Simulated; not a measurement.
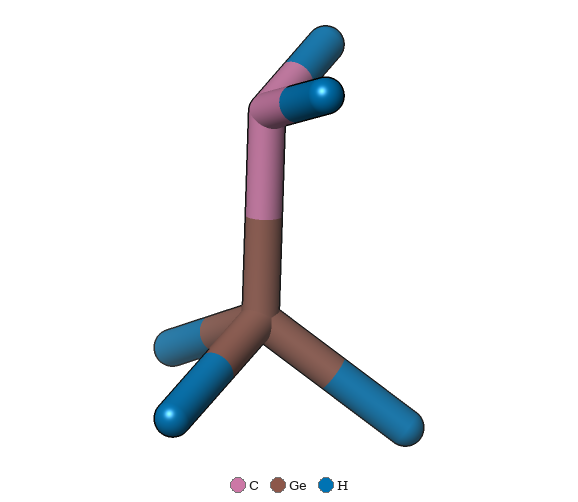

State: charge −1, singlet. The geometry was computed by an optimisation with PBE0-D4/def2-TZVPD. No frequency run is at hand to confirm it as a minimum. Level of theory: RHF-CCSD(T), frozen core/def2-TZVPPD.

Q: What is the T1 diagnostic?

A: 0.012.

Time and hardware: the CCSD(T)/def2-TZVPPD run behind this (7 atoms in its input) took 16 s of wall time on 2 threads of Arm Neoverse V1. The host was shared with other jobs. The program was a development build.
